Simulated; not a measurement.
# Superlattices: CdHgTe2 by DFT and G0W0, part 3 of 3

How does the period move the gap in CdHgTe2, and do the levels of theory agree on it?

LDA, HSE06 and G0W0, plane waves, PAW. Known limits of the many-body steps: not at the basis limit; no spin-orbit coupling; coarse k mesh.

So far. Step 9 (CdHgTe2, (CdTe)3(HgTe)3 along [001]: G0W0): The gap on the mesh goes from 0.80 eV to 0.92 eV, a correction of +0.12 eV. Between the two edge states, bare exchange in place of the xc potential would open the gap by 4.55 eV, and correlation takes back 4.43 eV. Step 10 (CdHgTe2, (CdTe)3(HgTe)3 along [001]: HSE06): The gap stands +0.80 eV against LDA.

The structure was built from a prototype and need not be the compound's stable phase.

In doubt: masses and optical values from hybrid runs of this build are listed as unsure, which bears on the screening that GW takes from such a start.

## 11. CdHgTe2, (CdTe)4(HgTe)4 along [001]: LDA

This step: DFT, LDA, plane waves, PAW.

Input file input.yaml:

```yaml
crystal:
  lattice:
    - [4.546405897, 0.0, 0.0]
    - [0.0, 4.5461309037, 0.0]
    - [0.0, 0.0, 25.6399755188]
  atoms:
    - { symbol: Cd, position: [0.0, 0.0, 0.0314133624] }
    - { symbol: Te, position: [0.5, 0.0, 0.0936549246] }
    - { symbol: Cd, position: [0.5, 0.5, 0.1559111401] }
    - { symbol: Te, position: [0.0, 0.5, 0.2181290218] }
    - { symbol: Cd, position: [0.0, 0.0, 0.2803515577] }
    - { symbol: Te, position: [0.5, 0.0, 0.3425889828] }
    - { symbol: Cd, position: [0.5, 0.5, 0.404820466] }
    - { symbol: Te, position: [0.0, 0.5, 0.4669417116] }
    - { symbol: Hg, position: [0.0, 0.0, 0.5298314794] }
    - { symbol: Te, position: [0.5, 0.0, 0.5925541203] }
    - { symbol: Hg, position: [0.5, 0.5, 0.6552897646] }
    - { symbol: Te, position: [0.0, 0.5, 0.7180730406] }
    - { symbol: Hg, position: [0.0, 0.0, 0.7808664128] }
    - { symbol: Te, position: [0.5, 0.0, 0.84360514] }
    - { symbol: Hg, position: [0.5, 0.5, 0.90635131] }
    - { symbol: Te, position: [0.0, 0.5, 0.9692585258] }
kpoints:
  mp_grid: { grid: [6, 6, 2] }
  band_path:
    path:
      - [[0.0, 0.0, 0.0], [0.5, 0.0, 0.0], [0.5, 0.5, 0.0], [0.0, 0.5, 0.0], [0.0, 0.0, 0.0], [0.0, 0.0, 0.5], [0.5, 0.0, 0.5], [0.5, 0.5, 0.5], [0.0, 0.5, 0.5], [0.0, 0.0, 0.5]]
      - [[0.5, 0.0, 0.0], [0.5, 0.0, 0.5]]
      - [[0.0, 0.5, 0.0], [0.0, 0.5, 0.5]]
      - [[0.5, 0.5, 0.0], [0.5, 0.5, 0.5]]
    npoints: 10
hamiltonian:
  xc: lda
scf:
  occupations: { method: fermi_dirac, width: 0.02 }
  n_extra_bands: 9
output:
  eigenvalues: true
  write_density: true
  write_potential: true
  elf: true
  volumetric_format: npy
```

Run with:

```bash
> dft run input.yaml --threads 3 --pin off --max-ram 92160MiB --backend cuda --events-out ev --progress --plain --runs-dir out --devices 1 --max-vram 13GiB
```

Numbers of over 12 decimals in the logs are rounded to 6 here.

What it wrote:

```text
[...]
GPUs: using 1 of 1 available (devices: 1).
[...]
GPU FFT provider: cuFFT
GPU libraries: cuBLAS 13.8.2, cuFFT 12.4.0, cuSOLVER 12.3.4
Crystal: 16 atoms, lattice volume = 529.941 Å³
Basis set: ecut = 420 eV, 10349 PW (Γ)
Bands: 153, of which v1, the nominal top of the filled ones, is band 144 counted from 1 (143 counted from 0)
Symmetry: 4 space group operations
[...]
k-points: 32 of 72
[...]
--- Band table (eV; the first three rows and the last of 32) ---
  k-point 0: bands = [... 140 lower, 7.6973, 7.9877, 8.1318, 8.1798, 8.1801, 9.5642, 9.6810, 10.1451, ... 5 higher]
  k-point 1: bands = [... 140 lower, 7.8837, 7.8840, 8.1373, 8.1376, 8.6545, 9.0640, 10.1113, 10.1278, ... 5 higher]
  k-point 2: bands = [... 140 lower, 7.6740, 7.7723, 7.8340, 8.0839, 9.1305, 9.4273, 9.7131, 10.2966, ... 5 higher]
  k-point 31: bands = [... 140 lower, 5.8932, 5.9032, 5.9135, 5.9137, 10.2908, 10.2913, 10.5452, 10.5723, ... 5 higher]
[key lines of the parts left out:]
SCF converged after 8 iterations
Free energy (F): -141182.750937 eV
Fermi energy:    8.188953 eV
```

Wall time 39 s (1 × NVIDIA H100 80GB HBM3 (shared by 6 runs) with 3 threads of AMD EPYC 7R13 (Zen 3), shared host); peak memory 1.9 GiB.

Numbers from this step:

```yaml
gap: -4.94e-4 eV
valence_top_at: Γ
conduction_bottom_at: k = (0.000, 0.000, 0.050)
least_direct_gap: 3.39e-4 eV
```

At this level the bands touch or overlap.

The cell holds 16 atoms: 4 Cd, 8 Te and 4 Hg. Cell: a = 4.546 Å, b = 4.546 Å, c = 25.640 Å, α = 90.0°, β = 90.0°, γ = 90.0°. It derives from CdTe. Regions: CdTe, 8 atoms (4 Cd and 4 Te); HgTe, 8 atoms (4 Hg and 4 Te). The structure's axis is c.

The structure was relaxed with LDA.

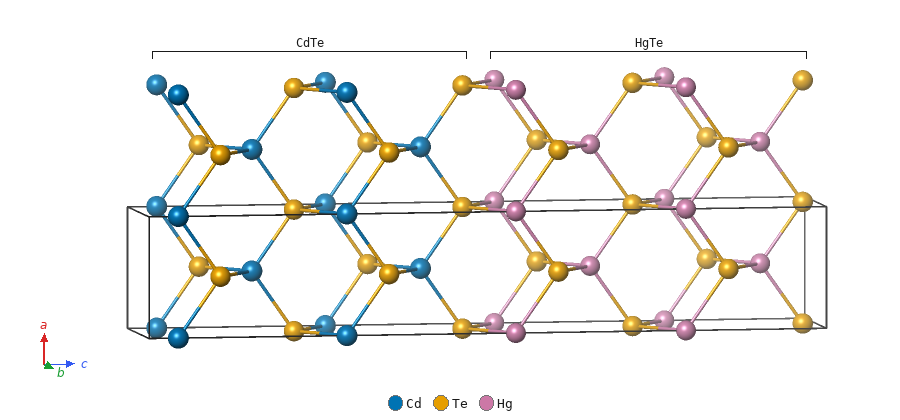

The cell of this member (cadmium blue, tellurium orange, mercury pink). 2×1×1 cells are drawn. Some periodic images of atoms are drawn too.

## 12. CdHgTe2, (CdTe)4(HgTe)4 along [001]: HSE06

This step: DFT, HSE06, plane waves, PAW.

Changes to input.yaml since step 11:

```diff
@@ -23,14 +23,7 @@
 kpoints:
-  mp_grid: { grid: [6, 6, 2] }
-  band_path:
-    path:
-      - [[0.0, 0.0, 0.0], [0.5, 0.0, 0.0], [0.5, 0.5, 0.0], [0.0, 0.5, 0.0], [0.0, 0.0, 0.0], [0.0, 0.0, 0.5], [0.5, 0.0, 0.5], [0.5, 0.5, 0.5], [0.0, 0.5, 0.5], [0.0, 0.0, 0.5]]
-      - [[0.5, 0.0, 0.0], [0.5, 0.0, 0.5]]
-      - [[0.0, 0.5, 0.0], [0.0, 0.5, 0.5]]
-      - [[0.5, 0.5, 0.0], [0.5, 0.5, 0.5]]
-    npoints: 10
+  mp_grid: { grid: [4, 4, 2] }
 hamiltonian:
-  xc: lda
+  xc: hse06
 scf:
-  occupations: { method: fermi_dirac, width: 0.02 }
+  occupations: { method: fermi_dirac, width: 0.03 }
   n_extra_bands: 9
@@ -38,5 +31 @@
   eigenvalues: true
-  write_density: true
-  write_potential: true
-  elf: true
-  volumetric_format: npy
```

What it wrote:

```text
[...]
GPUs: using 1 of 1 available (devices: 1).
[...]
GPU FFT provider: cuFFT
GPU libraries: cuBLAS 13.8.2, cuFFT 12.4.0, cuSOLVER 12.3.4
Crystal: 16 atoms, lattice volume = 529.941 Å³
Basis set: ecut = 420 eV, 10349 PW (Γ)
Bands: 153, of which v1, the nominal top of the filled ones, is band 144 counted from 1 (143 counted from 0)
Symmetry: 4 space group operations
[...]
k-points: 18 of 32
[...]
Fermi energy:    8.462177 eV
[...]
--- Band table (eV; the first three rows and the last of 18) ---
  k-point 0: bands = [... 140 lower, 7.5502, 8.0287, 8.0758, 8.0762, 8.8171, 10.2410, 10.4248, 10.8485, ... 5 higher]
  k-point 1: bands = [... 140 lower, 7.7221, 7.7225, 8.0407, 8.0411, 9.1819, 9.7472, 10.8113, 10.8426, ... 5 higher]
  k-point 2: bands = [... 140 lower, 7.4745, 7.4776, 7.5096, 7.8396, 9.9917, 10.0753, 10.6920, 10.9029, ... 5 higher]
  k-point 17: bands = [... 140 lower, 5.6435, 5.6490, 5.6552, 5.6553, 10.9914, 10.9921, 11.1884, 11.2228, ... 5 higher]
[key lines of the parts left out:]
Free energy (F): -144180.345814 eV
```

The job ended after 1.8 min (1 × NVIDIA H100 80GB HBM3 (shared by 6 runs) with 3 threads; peak memory 3.9 GiB; 1.7 min of CPU time).

This step gave:

```yaml
gap: 0.7408 eV
valence_top_at: k = Γ
conduction_bottom_at: k = Γ
least_direct_gap: 0.7408 eV
```

The gap stands +0.74 eV against LDA.

## 13. CdHgTe2, (CdTe)6(HgTe)6 along [001]: LDA

This step: DFT, LDA, plane waves, PAW.

Input file input.yaml:

```yaml
crystal:
  lattice:
    - [4.5455205886, 0.0, 0.0]
    - [0.0, 4.5456150496, 0.0]
    - [0.0, 0.0, 38.4752889394]
  atoms:
    - { symbol: Cd, position: [0.0, 0.0, 0.0210655447] }
    - { symbol: Te, position: [0.5, 0.0, 0.0625312368] }
    - { symbol: Cd, position: [0.5, 0.5, 0.1040665662] }
    - { symbol: Te, position: [0.0, 0.5, 0.1455337765] }
    - { symbol: Cd, position: [0.0, 0.0, 0.1870373213] }
    - { symbol: Te, position: [0.5, 0.0, 0.2285204279] }
    - { symbol: Cd, position: [0.5, 0.5, 0.2699998532] }
    - { symbol: Te, position: [0.0, 0.5, 0.3114987221] }
    - { symbol: Cd, position: [0.0, 0.0, 0.3529529096] }
    - { symbol: Te, position: [0.5, 0.0, 0.3944780008] }
    - { symbol: Cd, position: [0.5, 0.5, 0.4359262383] }
    - { symbol: Te, position: [0.0, 0.5, 0.47738349] }
    - { symbol: Hg, position: [0.0, 0.0, 0.5192662644] }
    - { symbol: Te, position: [0.5, 0.0, 0.5611299714] }
    - { symbol: Hg, position: [0.5, 0.5, 0.602895194] }
    - { symbol: Te, position: [0.0, 0.5, 0.6447922575] }
    - { symbol: Hg, position: [0.0, 0.0, 0.6865991105] }
    - { symbol: Te, position: [0.5, 0.0, 0.7284586365] }
    - { symbol: Hg, position: [0.5, 0.5, 0.7703160451] }
    - { symbol: Te, position: [0.0, 0.5, 0.8121329573] }
    - { symbol: Hg, position: [0.0, 0.0, 0.8540383823] }
    - { symbol: Te, position: [0.5, 0.0, 0.8958149231] }
    - { symbol: Hg, position: [0.5, 0.5, 0.9376918285] }
    - { symbol: Te, position: [0.0, 0.5, 0.9795918516] }
kpoints:
  mp_grid: { grid: [6, 6, 1] }
  band_path:
    path:
      - [[0.0, 0.0, 0.0], [0.5, 0.0, 0.0], [0.5, 0.5, 0.0], [0.0, 0.5, 0.0], [0.0, 0.0, 0.0], [0.0, 0.0, 0.5], [0.5, 0.0, 0.5], [0.5, 0.5, 0.5], [0.0, 0.5, 0.5], [0.0, 0.0, 0.5]]
      - [[0.5, 0.0, 0.0], [0.5, 0.0, 0.5]]
      - [[0.0, 0.5, 0.0], [0.0, 0.5, 0.5]]
      - [[0.5, 0.5, 0.0], [0.5, 0.5, 0.5]]
    npoints: 10
hamiltonian:
  xc: lda
scf:
  occupations: { method: fermi_dirac, width: 0.02 }
  n_extra_bands: 12
output:
  eigenvalues: true
  write_density: true
  write_potential: true
  elf: true
  volumetric_format: npy
```

What it wrote:

```text
[...]
GPUs: using 1 of 1 available (devices: 1).
[...]
GPU FFT provider: cuFFT
GPU libraries: cuBLAS 13.8.2, cuFFT 12.4.0, cuSOLVER 12.3.4
Crystal: 24 atoms, lattice volume = 794.984 Å³
Basis set: ecut = 420 eV, 15545 PW (Γ)
Bands: 228, of which v1, the nominal top of the filled ones, is band 216 counted from 1 (215 counted from 0)
Symmetry: 4 space group operations
[...]
k-points: 16 of 36
[...]
--- Band table (eV; the first three rows and the last of 16) ---
  k-point 0: bands = [... 212 lower, 7.9432, 8.0032, 8.1294, 8.2094, 8.2094, 9.0852, 9.2169, 9.9612, ... 8 higher]
  k-point 1: bands = [... 212 lower, 7.8725, 7.8849, 7.9143, 8.1115, 9.0580, 9.1918, 9.5502, 9.8070, ... 8 higher]
  k-point 2: bands = [... 212 lower, 7.4184, 7.5281, 7.6641, 7.7908, 9.1531, 9.1676, 9.5748, 9.6139, ... 8 higher]
  k-point 15: bands = [... 212 lower, 5.9465, 5.9503, 5.9533, 5.9534, 10.1906, 10.1910, 10.4195, 10.4301, ... 8 higher]
[key lines of the parts left out:]
SCF converged after 8 iterations
Free energy (F): -211774.135902 eV
Fermi energy:    8.211155 eV
```

Run time: 42 s. Hardware: 1 × NVIDIA H100 80GB HBM3 (shared by 6 runs) with 3 threads; peak memory 2.1 GiB; 49 s of CPU time.

Numbers from this step:

```
gap                  : -5.75e-4 eV
valence top at       : Γ
conduction bottom at : k = (0.000, 0.000, 0.100)
least direct gap     : 5.30e-5 eV
```

At this level the bands touch or overlap.

The cell holds 24 atoms: 6 Cd, 12 Te and 6 Hg. Its edges and angles: a = 4.546 Å, b = 4.546 Å, c = 38.475 Å, α = 90.0°, β = 90.0°, γ = 90.0°. It derives from CdTe. Regions: CdTe, 12 atoms (6 Cd and 6 Te); HgTe, 12 atoms (6 Hg and 6 Te). The structure's axis is c.

The structure was relaxed with LDA.

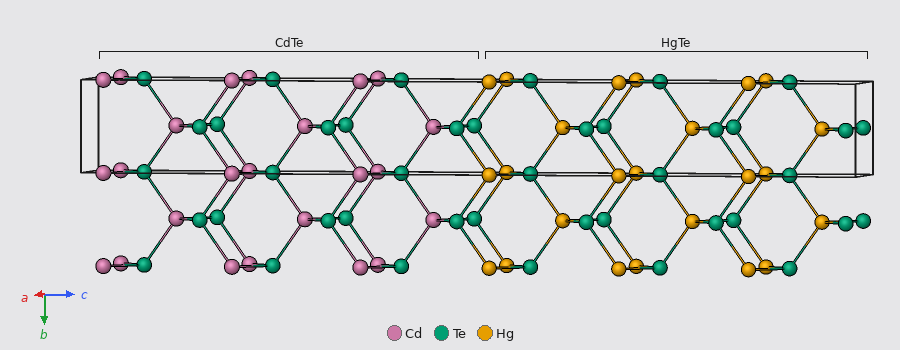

The cell of this member (cadmium pink, tellurium teal, mercury orange). 1×2×1 cells are drawn. Some periodic images of atoms are drawn too.

## 14. CdHgTe2, (CdTe)6(HgTe)6 along [001]: HSE06

This step: DFT, HSE06, plane waves, PAW.

Changes to input.yaml since step 13:

```diff
@@ -31,14 +31,7 @@
 kpoints:
-  mp_grid: { grid: [6, 6, 1] }
-  band_path:
-    path:
-      - [[0.0, 0.0, 0.0], [0.5, 0.0, 0.0], [0.5, 0.5, 0.0], [0.0, 0.5, 0.0], [0.0, 0.0, 0.0], [0.0, 0.0, 0.5], [0.5, 0.0, 0.5], [0.5, 0.5, 0.5], [0.0, 0.5, 0.5], [0.0, 0.0, 0.5]]
-      - [[0.5, 0.0, 0.0], [0.5, 0.0, 0.5]]
-      - [[0.0, 0.5, 0.0], [0.0, 0.5, 0.5]]
-      - [[0.5, 0.5, 0.0], [0.5, 0.5, 0.5]]
-    npoints: 10
+  mp_grid: { grid: [4, 4, 1] }
 hamiltonian:
-  xc: lda
+  xc: hse06
 scf:
-  occupations: { method: fermi_dirac, width: 0.02 }
+  occupations: { method: fermi_dirac, width: 0.03 }
   n_extra_bands: 12
```

What it wrote:

```text
[...]
GPUs: using 1 of 1 available (devices: 1).
[...]
GPU FFT provider: cuFFT
GPU libraries: cuBLAS 13.8.2, cuFFT 12.4.0, cuSOLVER 12.3.4
Crystal: 24 atoms, lattice volume = 794.984 Å³
Basis set: ecut = 420 eV, 15545 PW (Γ)
Bands: 228, of which v1, the nominal top of the filled ones, is band 216 counted from 1 (215 counted from 0)
Symmetry: 4 space group operations
[...]
k-points: 9 of 16
[...]
Fermi energy:    8.467118 eV
[...]
--- Band table (eV; the first three rows and the last of 9) ---
  k-point 0: bands = [... 212 lower, 7.8298, 8.0471, 8.1476, 8.1476, 8.7653, 9.7058, 9.9279, 10.6956, ... 8 higher]
  k-point 1: bands = [... 212 lower, 7.5060, 7.5108, 7.6776, 7.9047, 9.9650, 10.0396, 10.2111, 10.5657, ... 8 higher]
  k-point 2: bands = [... 212 lower, 7.1441, 7.1535, 7.1647, 7.1664, 9.8400, 9.8517, 10.3063, 10.3197, ... 8 higher]
  k-point 8: bands = [... 212 lower, 5.6987, 5.7020, 5.7080, 5.7081, 10.9050, 10.9054, 11.0434, 11.0585, ... 8 higher]
[key lines of the parts left out:]
Free energy (F): -216270.525634 eV
```

Wall time 2.1 min (1 × NVIDIA H100 80GB HBM3 (shared by 6 runs) with 3 threads); peak memory 4.6 GiB.

This step gave:

```
gap                  : 0.6176 eV
valence top at       : k = Γ
conduction bottom at : k = Γ
least direct gap     : 0.6176 eV
```

The gap stands +0.62 eV against LDA.

## 15. The series together

Gaps in eV; G0W0 is the gap on the mesh, lowered by the amount that the mesh misses the start's edges, a rough step that assumes the same correction there; * marks bindings not settled in the k mesh.

```tsv
member	atoms	space group	LDA	HSE06	spin-orbit change	G0W0	exciton binding	GW time
CdHgTe2, (CdTe)1(HgTe)1 along [001]	4	P-4m2	0.00	0.87	-	0.98	-	73 s
CdHgTe2, (CdTe)2(HgTe)2 along [001]	8	P-4m2	0.00	0.85	-	0.94	-	2.7 min
CdHgTe2, (CdTe)3(HgTe)3 along [001]	12	Pmm2	0.00	0.80	-	0.92	-	15 min
CdHgTe2, (CdTe)4(HgTe)4 along [001]	16	Pmm2	0.00	0.74	-	-	-	-
CdHgTe2, (CdTe)6(HgTe)6 along [001]	24	Pmm2	0.00	0.62	-	-	-	-
```

## 16. Summary of results

```
CdHgTe2, (CdTe)1(HgTe)1 along [001] : LDA 0.00, HSE06 0.87, G0W0 0.98 eV
CdHgTe2, (CdTe)2(HgTe)2 along [001] : LDA 0.00, HSE06 0.85, G0W0 0.94 eV
CdHgTe2, (CdTe)3(HgTe)3 along [001] : LDA 0.00, HSE06 0.80, G0W0 0.92 eV
CdHgTe2, (CdTe)4(HgTe)4 along [001] : LDA 0.00, HSE06 0.74 eV
CdHgTe2, (CdTe)6(HgTe)6 along [001] : LDA 0.00, HSE06 0.62 eV
```

**Reading.** G0W0 lies +0.10 to +0.12 eV from HSE06 over the members, a nearly fixed distance. The G0W0 correction on the mesh lies between +0.10 and +0.12 eV for the least gap; direct gaps can shift otherwise. No sound G0W0 result stands for (CdTe)4(HgTe)4 along [001] and (CdTe)6(HgTe)6 along [001]: the run was not made, did not end or was set aside. The structures are generated and relaxed with symmetry kept; the mixed members are model cells. Bands and cutoff are finite, so the gap is not at the basis limit. The miss can reach some tenths of an eV and take either sign; the mesh is an error of its own. For (CdTe)1(HgTe)1 along [001]: the 4×4×4 mesh is coarse for this cell (its supercell is 18 Å along the shortest edge). The RPA ε∞ on it, from the HSE06 start, is 13.90, 15.19 and 15.20; such meshes misread the long-range screening, most where the gap is narrow. The many-body steps are scalar-relativistic: spin-orbit coupling is not in them. For (CdTe)2(HgTe)2 along [001]: the 4×4×2 mesh is coarse for this cell (its supercell is 18 Å along the shortest edge). The RPA ε∞ on it, from the HSE06 start, is 14.24 and 15.55; such meshes misread the long-range screening, most where the gap is narrow. For (CdTe)3(HgTe)3 along [001]: the 4×4×2 mesh is coarse for this cell (its supercell is 18 Å along the shortest edge). The RPA ε∞ on it, from the HSE06 start, is 11.65 and 14.01; such meshes misread the long-range screening, most where the gap is narrow.

[Paths, hosts, dates, memory and timing lines, banners, echoed tables and standing remarks are left out of the program output.]

[Logs are printed without paths, hosts, clocks, repeated set-up lines and the standing remarks that a program may print on its own settings, such as how far it seeks lower states.]

[Runs of the session that timed out or met a known fault of the program may be left out.]

[Cells called generated may have been cut or substituted from an entry of the Crystallography Open Database or the Materials Project.]

[Hosts, paths, dates, database ids (printed as entryN), source tags and the programs' standing remarks are cut or masked in the printed files.]
